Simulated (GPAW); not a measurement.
# A Pb chain with a Cu atom bridging one bond: relaxation, then transmission at several levels

How well does a Pb chain with a Cu atom bridging one bond conduct once its atoms have relaxed, and how much do cheaper levels lose?

Calculated with GPAW 26.7.0; GPAW LCAO, PAW setups; relaxation of the junction within the symmetry of its start, lead ends held, in the first sound run; inputs show where later runs differ.

## (1) Set-up

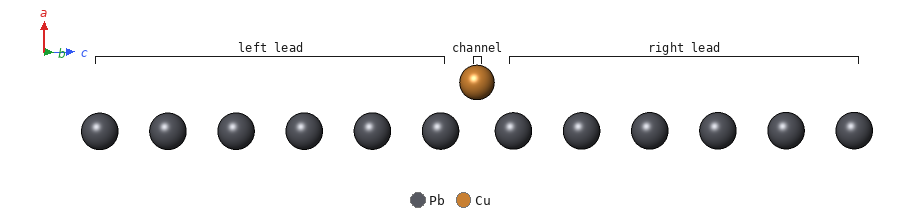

The cell as given, from the side, with the c axis across the page (lead dark grey, copper orange).

The cell holds 13 atoms: 12 Pb and 1 Cu. Its edges and angles: a = 9.000 Å, b = 9.000 Å, c = 35.000 Å, α = 90.0°, β = 90.0°, γ = 90.0°. Regions: left lead, 6 atoms (6 Pb); channel, 1 atom (1 Cu); right lead, 6 atoms (6 Pb). Vacuum lies along a and b. The structure is stacked along c, and the current runs across the ab planes.

## (2) Relaxation

Transmission follows bond lengths closely, so the atoms between the held lead ends are relaxed first, within whatever symmetry the start has.

run.py reads:

```python
import json
from ase import Atoms
from ase.constraints import FixAtoms
from ase.optimize import BFGS
from gpaw import GPAW, FermiDirac

device = Atoms(
    ['Pb', 'Pb', 'Pb', 'Pb', 'Pb', 'Pb', 'Cu', 'Pb', 'Pb', 'Pb', 'Pb', 'Pb', 'Pb'],
    positions=[
        [4.50000, 4.50000, 1.45000],
        [4.50000, 4.50000, 4.35000],
        [4.50000, 4.50000, 7.25000],
        [4.50000, 4.50000, 10.15000],
        [4.50000, 4.50000, 13.05000],
        [4.50000, 4.50000, 15.95000],
        [6.53906, 4.50000, 17.50000],
        [4.50000, 4.50000, 19.05000],
        [4.50000, 4.50000, 21.95000],
        [4.50000, 4.50000, 24.85000],
        [4.50000, 4.50000, 27.75000],
        [4.50000, 4.50000, 30.65000],
        [4.50000, 4.50000, 33.55000]],
    cell=[[9.0, 0.0, 0.0], [0.0, 9.0, 0.0], [0.0, 0.0, 35.0]],
    pbc=True)

device.set_constraint(FixAtoms([0, 1, 2, 3, 4, 8, 9, 10, 11, 12]))
device.calc = GPAW(mode='lcao', basis='dzp', xc='PBE', h=0.18,
                   kpts={'size': (1, 1, 2), 'gamma': True},
                   symmetry={'tolerance': 1e-3, 'extra_ids': [1, 1, 1, 1, 1, 0, 0, 0, 1, 1, 1, 1, 1]},
                   occupations=FermiDirac(0.1), maxiter=250,
                   mixer=dict(beta=0.1, nmaxold=8, weight=100.0),
                   convergence=dict(density=0.0001), txt='relax.txt')
path = []
opt = BFGS(device, maxstep=0.15)
opt.attach(lambda: path.append((device.get_potential_energy(), device.positions.tolist(), device.get_forces().tolist())))
relaxed = bool(opt.run(fmax=0.05, steps=50))
json.dump(dict(relaxed=relaxed, path=path, positions=device.positions.tolist(), moments=device.get_magnetic_moments().tolist(),
               forces=device.get_forces(apply_constraint=False).tolist()), open('result.json', 'w'))
```

Launch:

```
> OMP_NUM_THREADS=1 OPENBLAS_NUM_THREADS=1 python run.py
```

The program printed:

```text
Step          Energy          fmax
BFGS:    0      -26.481625        0.610618
BFGS:    1      -26.491777        0.554787
BFGS:    2      -26.521389        0.533345
BFGS:    3      -26.544172        0.183539
BFGS:    4      -26.545271        0.159853
BFGS:    5      -26.400828        1.452047
BFGS:    6      -26.546272        0.126045
BFGS:    7      -26.546854        0.140015
BFGS:    8      -26.545096        0.124391
BFGS:    9      -26.547783        0.059107
BFGS:   10      -26.547990        0.051711
BFGS:   11      -26.547619        0.040120
```

The job ended after 6.2 min (1 thread of Intel Xeon 6975P-C (Granite Rapids), shared host; peak memory 1.6 GiB).

The steps of the relaxation:

```tsv
step	energy less that of the first step (eV)	largest force (eV/Å)
1	0.0000	0.6106
2	-0.0101	0.5548
3	-0.0411	0.5333
4	-0.0632	0.1835
5	-0.0643	0.1599
6	0.0800	1.4520
7	-0.0653	0.1260
8	-0.0660	0.1400
9	-0.0647	0.1244
10	-0.0671	0.0591
11	-0.0673	0.0517
12	-0.0668	0.0401
```

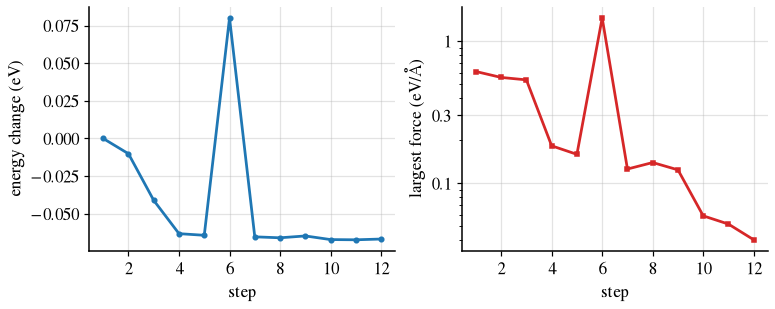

Energy and largest force along the relaxation.

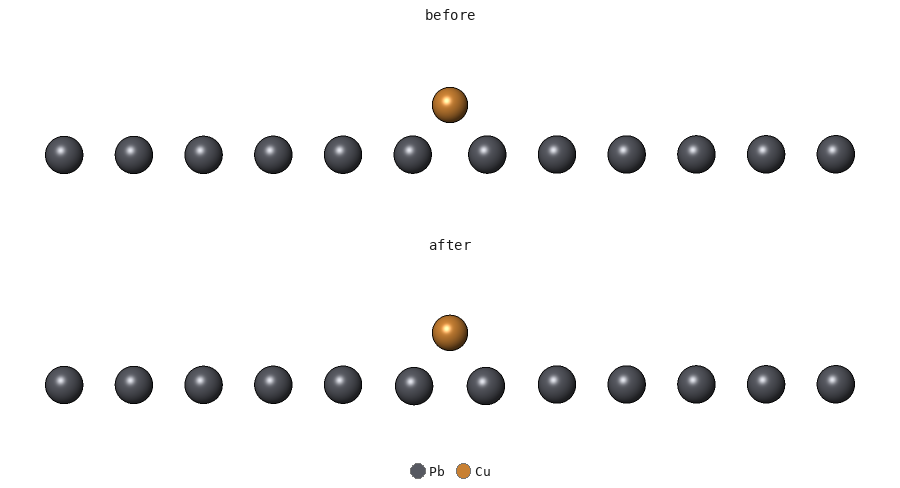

The structure before and after the relaxation, drawn at the same scale.

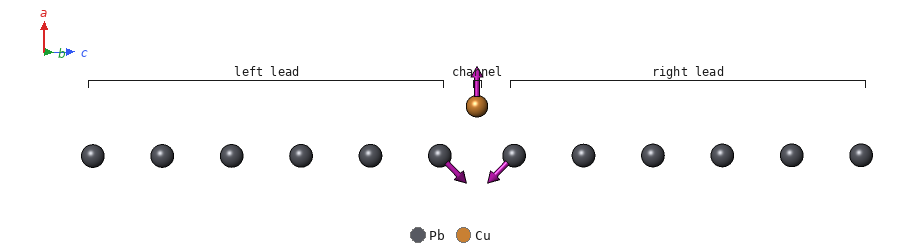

Displacements in the relaxation, exaggerated; the longest in the cell stands for 0.09 Å.

The atoms that moved most (Å):

```tsv
atom	dx	dy	dz	length
Cu7	0.087	0.000	0.000	0.087
Pb6	-0.059	0.000	0.057	0.082
Pb8	-0.059	0.000	-0.057	0.082
```

The relaxation lowered the energy of the cell by 0.0668 eV (energies extrapolated to zero smearing; the optimiser's log prints free energies). The largest force left on a free atom is 0.040 eV/Å.

## (3) Double-zeta polarised basis

The script solves lead and junction separately, takes H and S in the orbital basis, and joins semi-infinite leads through their self-energies; the dzp basis is the working standard.

This step: GPAW LCAO, PAW setups; Landauer transmission from Green's functions with principal layers (ASE), zero bias (GPAW 26.7.0).

run.py reads:

```python
import json
import numpy as np
from ase import Atoms
from ase.transport.calculators import TransportCalculator
from gpaw import GPAW, FermiDirac
from gpaw.lcao.tools import get_lcao_hamiltonian
from scipy.linalg import eigh

# The junction with lead layers at both ends, along the third cell vector
device = Atoms(
    ['Pb', 'Pb', 'Pb', 'Pb', 'Pb', 'Pb', 'Cu', 'Pb', 'Pb', 'Pb', 'Pb', 'Pb', 'Pb'],
    positions=[
        [4.50000, 4.50000, 1.45000],
        [4.50000, 4.50000, 4.35000],
        [4.50000, 4.50000, 7.25000],
        [4.50000, 4.50000, 10.15000],
        [4.50000, 4.50000, 13.05000],
        [4.44149, 4.50000, 16.00719],
        [6.62581, 4.50000, 17.50000],
        [4.44149, 4.50000, 18.99281],
        [4.50000, 4.50000, 21.95000],
        [4.50000, 4.50000, 24.85000],
        [4.50000, 4.50000, 27.75000],
        [4.50000, 4.50000, 30.65000],
        [4.50000, 4.50000, 33.55000]],
    cell=[[9.0, 0.0, 0.0], [0.0, 9.0, 0.0], [0.0, 0.0, 35.0]],
    pbc=True)

# One principal layer of the lead: the first 3 atoms of the device
lead = Atoms(
    ['Pb', 'Pb', 'Pb'],
    positions=[
        [4.50000, 4.50000, 1.45000],
        [4.50000, 4.50000, 4.35000],
        [4.50000, 4.50000, 7.25000]],
    cell=[[9.0, 0.0, 0.0], [0.0, 9.0, 0.0], [0.0, 0.0, 8.7]],
    pbc=True)

settings = dict(mode='lcao', basis='dzp', xc='PBE', h=0.2,
                occupations=FermiDirac(0.1), maxiter=250,
                mixer=dict(beta=0.1, nmaxold=8, weight=100.0),
                convergence=dict(density=0.0001))
energies = np.arange(-2, 2 + 1e-9, 0.025)
eta = 0.0001
n1, n2 = 1, 1
# k and -k transmit alike, so half of the mesh across the current serves
mesh = [(i, j) for i in range(n1) for j in range(n2) if (i, j) <= (-i % n1, -j % n2)]
weights = np.array([1 if (i, j) == (-i % n1, -j % n2) else 2 for i, j in mesh]) / (n1 * n2)

# [... helper functions left out ...]
fermi_lead = ground_state(lead, (1, 1, 13), 'lead.txt')
fermi_device = ground_state(device, (1, 1, 2), 'device.txt')
# [... loop over the mesh left out, but for ...]
        # Shift the lead onto the potential of the device's first layer
        shift = ((H[:, 0, 0] - H0[:, 0, 0]) / S0[0, 0]).real.mean()
# [...]
kT = 8.617333e-5 * 300
bias = [0.1, 0.2, 0.5, 1.0, 1.5, 2.0]
# [... integrals and printing left out ...]
```

The program printed:

```text
basis functions: device 291, principal layer 69
Fermi level: lead -2.5493 eV, device -2.4376 eV; lead shifted by 0.0425 eV
largest coupling past the next layer 2.76e-08 eV, largest misfit of the first layer 0.039 eV
  E-E_F (eV)   T (one spin)  [channel counts left out]
    -2.000    4.9158e-04
    -1.975    6.5496e-03
    -1.950    2.3195e-02
    -1.925    5.6458e-02
    -1.900    1.1415e-01
    -1.875    2.0539e-01
    -1.850    3.3871e-01
    -1.825    5.1681e-01
    -1.800    7.2556e-01
    -1.775    9.1643e-01
    -1.750    9.9616e-01
    -1.725    8.7111e-01
    -1.700    5.6512e-01
    -1.675    2.4445e-01
    -1.650    5.0374e-02
    -1.625    2.6331e-04
[...]
1.825    1.9950e+00
     1.850    2.0027e+00
     1.875    2.0154e+00
     1.900    2.0308e+00
     1.925    2.0470e+00
     1.950    2.0628e+00
     1.975    2.0773e+00
     2.000    2.0902e+00
conductance at 300 K: 2.5921 G0 a cell; thermopower -0.7498 uV/K
current from the zero-bias T(E) at 0.1 V: 20.089 uA
current from the zero-bias T(E) at 0.2 V: 40.161 uA
current from the zero-bias T(E) at 0.5 V: 99.837 uA
current from the zero-bias T(E) at 1.0 V: 196.39 uA
current from the zero-bias T(E) at 1.5 V: 281.08 uA
current from the zero-bias T(E) at 2.0 V: 354.03 uA
```

Wall time 57 s (1 thread); peak memory 1.2 GiB.

Numbers from this step:

* conductance: 2.592 G₀
* largest coupling past the next principal layer: 2.76e-8 eV
* largest misfit of the first principal layer: 0.03856 eV
* shift that aligns the lead: 0.04254 eV
* basis functions of the junction: 291
* basis functions of a principal layer: 69
* transmission at the Fermi level (one spin): 2.589

One spin. The transmission, zone mean by energy, zero at the Fermi level:

```tsv
energy (eV)	transmission, zone mean
-2.0000	4.9e-4
-1.7500	0.996
-1.5000	0.440
-1.2500	0.873
-1.0000	0.962
-0.7500	0.987
-0.5000	2.16
-0.2500	2.45
0.0000	2.59
0.2500	2.66
0.5000	2.68
0.7500	2.74
1.0000	2.84
1.1750	2.87
1.2500	2.86
1.5000	2.59
1.7500	2.03
2.0000	2.09
```

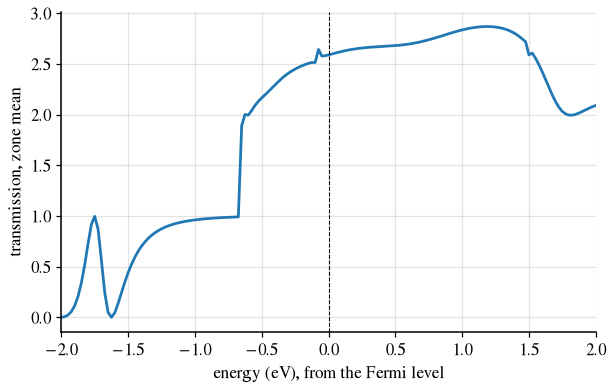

Transmission, zone mean against energy.

Not self-consistent under bias; the bias window is split evenly. Table of current through one cell, from the zero-bias transmission by bias:

```tsv
bias (V)	current through one cell, from the zero-bias transmission (μA)
0.100	20.1
0.200	40.2
0.500	99.8
1.000	196
1.500	281
2.000	354
```

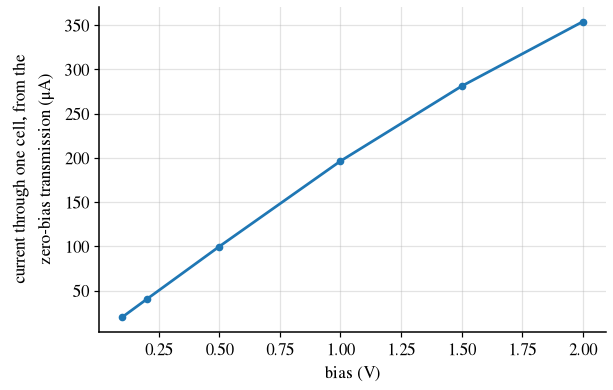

Current through one cell, from the zero-bias transmission, plotted against bias.

The transmission of the three most open eigenchannels by energy, zero at the Fermi level:

```tsv
energy (eV)	channel 1	channel 2	channel 3
-2.0000	4.9e-4	0	0
-1.7500	0.996	0	0
-1.5000	0.440	0	0
-1.2500	0.873	0	0
-1.0000	0.962	0	0
-0.7500	0.987	1.9e-11	5.5e-12
-0.5000	0.995	0.994	0.176
-0.2500	0.997	0.996	0.455
0.0000	0.998	0.998	0.593
0.2500	0.999	0.997	0.661
0.5000	0.999	0.992	0.689
0.7500	0.999	0.979	0.760
1.0000	0.999	0.983	0.853
1.2500	0.999	0.994	0.870
1.5000	0.999	0.995	0.594
1.7500	0.999	0.997	0.0353
2.0000	0.999	0.979	0.112
```

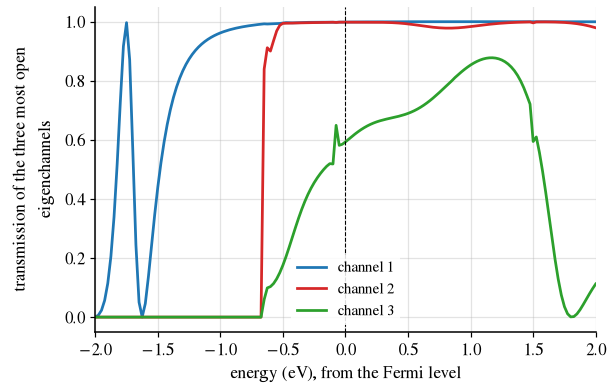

Transmission of the three most open eigenchannels, plotted against energy.

Couplings past the next layer reach 2.8e-8 eV, small enough to drop; the matrix elements of the cell's first layer differ from the bulk lead's by up to 0.039 eV. That layer keeps its own values in the calculation, and only beyond it is the lead taken as perfect. The Fermi levels of lead and junction count from different zeros of potential, one for each periodic cell; with both set to zero, the small remaining shift is what aligns them. Without spin-orbit coupling, which is large for these atoms, channel counts and T are those of the scalar-relativistic bands. By hand: G = 2.592 × 77.48 μS = 201 μS, a resistance of 4.98 kΩ; at 0.1 V a linear junction would pass 20.1 μA, and the integral over the bias window gives 20.1 μA.

## (4) Single-zeta polarised basis

The second zeta is dropped, the polarisation orbitals stay.

Edit run.py of step 3 so:

```diff
@@ -38,3 +38,3 @@
 
-settings = dict(mode='lcao', basis='dzp', xc='PBE', h=0.2,
+settings = dict(mode='lcao', basis='szp(dzp)', xc='PBE', h=0.2,
                 occupations=FermiDirac(0.1), maxiter=250,
```

The program printed:

```text
basis functions: device 177, principal layer 42
Fermi level: lead -2.7191 eV, device -2.5869 eV; lead shifted by 0.0339 eV
largest coupling past the next layer 2.75e-08 eV, largest misfit of the first layer 0.034 eV
  E-E_F (eV)   T (one spin)  [channel counts left out]
    -2.000    4.0753e-03
    -1.975    6.0021e-04
    -1.950    6.0440e-04
    -1.925    7.1918e-03
    -1.900    2.4880e-02
    -1.875    6.0093e-02
    -1.850    1.2172e-01
    -1.825    2.2136e-01
    -1.800    3.7208e-01
    -1.775    5.8108e-01
    -1.750    8.2422e-01
    -1.725    9.8989e-01
    -1.700    8.8501e-01
    -1.675    5.1596e-01
    -1.650    1.7519e-01
    -1.625    1.8929e-02
[...]
1.825    2.6734e+00
     1.850    2.6259e+00
     1.875    2.5721e+00
     1.900    2.5127e+00
     1.925    2.4486e+00
     1.950    2.3816e+00
     1.975    2.3137e+00
     2.000    2.2476e+00
conductance at 300 K: 2.5908 G0 a cell; thermopower -1.205 uV/K
current from the zero-bias T(E) at 0.1 V: 20.07 uA
current from the zero-bias T(E) at 0.2 V: 40.119 uA
current from the zero-bias T(E) at 0.5 V: 99.918 uA
current from the zero-bias T(E) at 1.0 V: 196.58 uA
current from the zero-bias T(E) at 1.5 V: 279.74 uA
current from the zero-bias T(E) at 2.0 V: 352.8 uA
```

It took 41 s on 1 thread; peak memory 1.1 GiB.

This step gave:

```yaml
conductance: 2.591 G₀
largest_coupling_past_the_next_principal_layer: 2.75e-8 eV
largest_misfit_of_the_first_principal_layer: 0.03350 eV
shift_that_aligns_the_lead: 0.03390 eV
basis_functions_of_the_junction: 177
basis_functions_of_a_principal_layer: 42
transmission_at_the_fermi_level_one_spin: 2.592
```

One spin. The transmission, zone mean by energy, zero at the Fermi level:

```tsv
energy (eV)	transmission, zone mean
-2.0000	0.00408
-1.7500	0.824
-1.5000	0.373
-1.2500	0.865
-1.0000	0.964
-0.7500	0.990
-0.5000	2.17
-0.2500	2.45
0.0000	2.59
0.2500	2.66
0.5000	2.68
0.7500	2.74
1.0000	2.85
1.2500	2.91
1.3750	2.92
1.5000	2.91
1.7500	2.78
2.0000	2.25
```

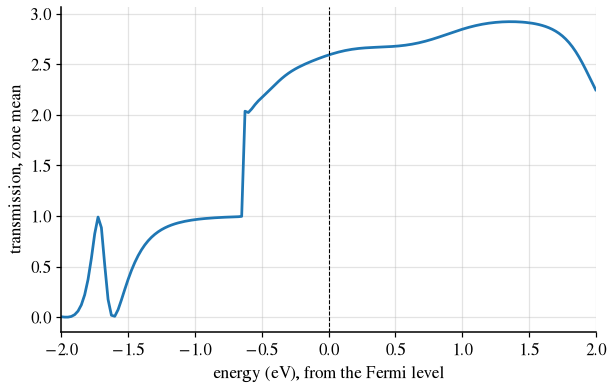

Transmission, zone mean, plotted against energy.

Not self-consistent under bias; the bias window is split evenly. The current through one cell, from the zero-bias transmission by bias:

```tsv
bias (V)	current through one cell, from the zero-bias transmission (μA)
0.100	20.1
0.200	40.1
0.500	99.9
1.000	197
1.500	280
2.000	353
```

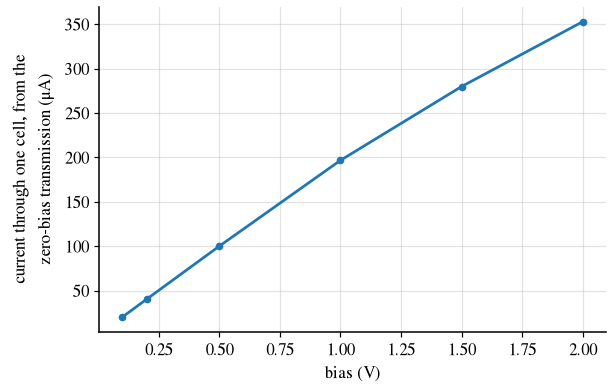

Current through one cell, from the zero-bias transmission, plotted against bias.

Transmission of the three most open eigenchannels against energy, zero at the Fermi level:

```tsv
energy (eV)	channel 1	channel 2	channel 3
-2.000	0.00408	0	0
-1.800	0.372	0	0
-1.600	0.00849	0	0
-1.400	0.666	0	0
-1.200	0.898	0	0
-1.000	0.964	0	0
-0.800	0.987	0	0
-0.600	0.994	0.928	0.101
-0.400	0.997	0.996	0.307
-0.200	0.998	0.998	0.492
0.000	0.999	0.998	0.596
0.200	0.999	0.998	0.656
0.400	0.999	0.996	0.676
0.600	0.999	0.986	0.708
0.800	0.999	0.978	0.781
1.000	0.999	0.982	0.865
1.200	0.999	0.992	0.915
1.400	0.999	0.998	0.924
1.600	0.999	0.999	0.886
1.800	0.999	0.995	0.721
2.000	0.999	0.979	0.269
```

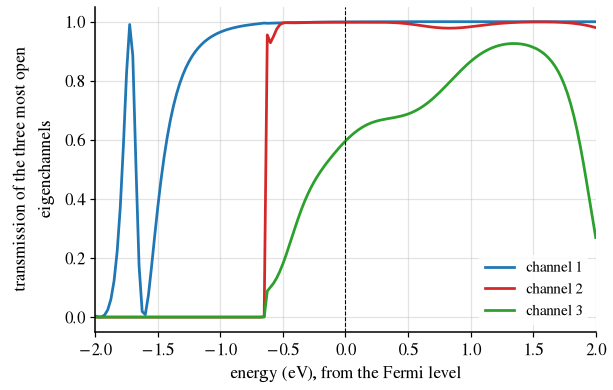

Transmission of the three most open eigenchannels, plotted against energy.

The conductance equals that of the dzp run to 0.2 %.

## (5) Minimal basis

The minimal basis is the cheapest rung: no second zeta and no polarisation.

Edit run.py of step 4 so:

```diff
@@ -38,3 +38,3 @@
 
-settings = dict(mode='lcao', basis='szp(dzp)', xc='PBE', h=0.2,
+settings = dict(mode='lcao', basis='sz(dzp)', xc='PBE', h=0.2,
                 occupations=FermiDirac(0.1), maxiter=250,
```

The program printed:

```text
basis functions: device 114, principal layer 27
Fermi level: lead -2.6065 eV, device -2.4684 eV; lead shifted by 0.0569 eV
largest coupling past the next layer 2.77e-08 eV, largest misfit of the first layer 0.050 eV
  E-E_F (eV)   T (one spin)  [channel counts left out]
    -2.000    5.4356e-03
    -1.975    1.7466e-02
    -1.950    4.1121e-02
[...]
1.975    2.6389e+00
     2.000    2.6099e+00
conductance at 300 K: 2.5131 G0 a cell; thermopower -1.145 uV/K
current from the zero-bias T(E) at 0.1 V: 19.469 uA
current from the zero-bias T(E) at 0.2 V: 38.929 uA
current from the zero-bias T(E) at 0.5 V: 97.097 uA
current from the zero-bias T(E) at 1.0 V: 191.6 uA
current from the zero-bias T(E) at 1.5 V: 274.59 uA
current from the zero-bias T(E) at 2.0 V: 345.49 uA
```

Wall time 33 s (1 thread); peak memory 1.1 GiB.

Numbers from this step:

```
conductance                                    : 2.513 G₀
largest coupling past the next principal layer : 2.77e-8 eV
largest misfit of the first principal layer    : 0.05018 eV
shift that aligns the lead                     : 0.05694 eV
basis functions of the junction                : 114
basis functions of a principal layer           : 27
transmission at the Fermi level (one spin)     : 2.514
```

The conductance, 2.51 G₀, lies 3.1 % below that of the dzp run.

(Part 1 of 2 ends here.)

[Logs are printed without paths, hosts, clocks, repeated set-up lines and the standing remarks that a program may print on its own settings, such as how far it seeks lower states.]

[Hosts, paths, dates, database ids (printed as entryN), source tags and the programs' standing remarks are cut or masked in the printed files.]
